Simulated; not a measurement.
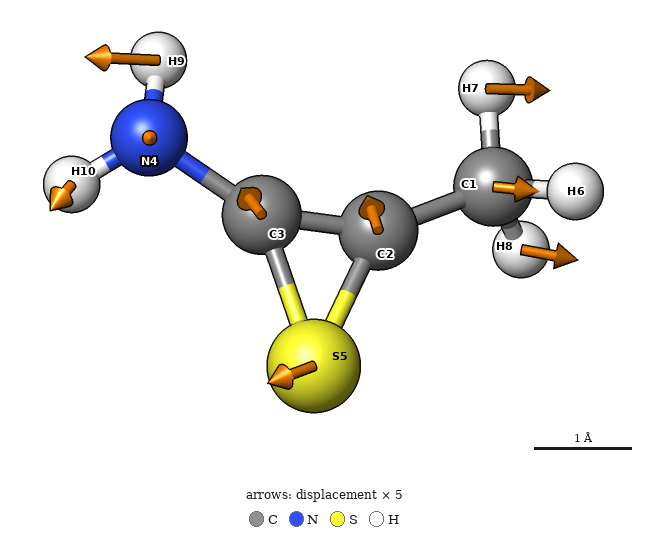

This is a relaxation of C₃H₅NS. The starting structure is drawn; orange arrows show the displacements, 5 times their true length. The two geometries are superimposed by the best rigid fit.

A ball-and-stick model, seen at a tilt.

The run prepares the start of a later molecular dynamics calculation, from a guessed geometry.

Level of theory: RKS PBE0-D4/6-31G*.

Input file:
```yaml
crystal:
  periodic: [false, false, false]
  atoms:
    - { symbol: C, position_ang: [-1.5215, -0.6526, -0.0368] }
    - { symbol: C, position_ang: [-0.3829, 0.1203, -0.4086] }
    - { symbol: C, position_ang: [0.7862, 0.5667, -0.1852] }
    - { symbol: "N", position_ang: [1.9355, 0.6436, 0.6475] }
    - { symbol: S, position_ang: [0.2433, 0.9914, -1.7341] }
    - { symbol: H, position_ang: [-2.445, 0.0653, -0.0409] }
    - { symbol: H, position_ang: [-1.4439, -1.0458, 0.9523] }
    - { symbol: H, position_ang: [-1.7219, -1.4028, -0.7633] }
    - { symbol: H, position_ang: [1.8881, -0.0887, 1.3889] }
    - { symbol: H, position_ang: [2.7452, 0.7515, 0.1833] }
basis:
  gaussian: { orbitals: "6-31G*" }
hamiltonian:
  xc: pbe0
  dispersion: d4
relax:
  f_tol: 0.02
  max_steps: 40
scf:
  lower_state_search: "off"
```

Launched with:
```bash
dft run input.yaml --threads 2 --pin off --max-ram 3072MiB --backend cpu --events-out ev --progress --plain --runs-dir out
```

**What did the optimiser do to the structure, and how much energy did it gain?**

Over 5 accepted moves (6 points after the start) the energy falls by 0.884 eV. The largest force component goes from 6 to 0.02 eV/Å. The line search rejected the trial step at point 3 of the run, counted from 0. H9 moves most after the best rigid fit: 0.18 Å. By element the largest moves are H 0.18 Å, S 0.13 Å, C 0.12 Å, N 0.03 Å. Near-neighbour distances that change, for instance: C2–S5 1.705 → 1.893 Å, C3–S5 1.695 → 1.806 Å, C1–H6 1.170 → 1.097 Å, N4–H10 0.940 → 1.011 Å. Bond angles that change, for instance: N4–C3–S5 141.3° → 134.0°, C1–C2–C3 151.5° → 157.9°, H9–N4–H10 118.1° → 112.8°. The run took 21 s on 2 threads of Arm Neoverse N1 (shared host), peak memory 0.16 GiB.
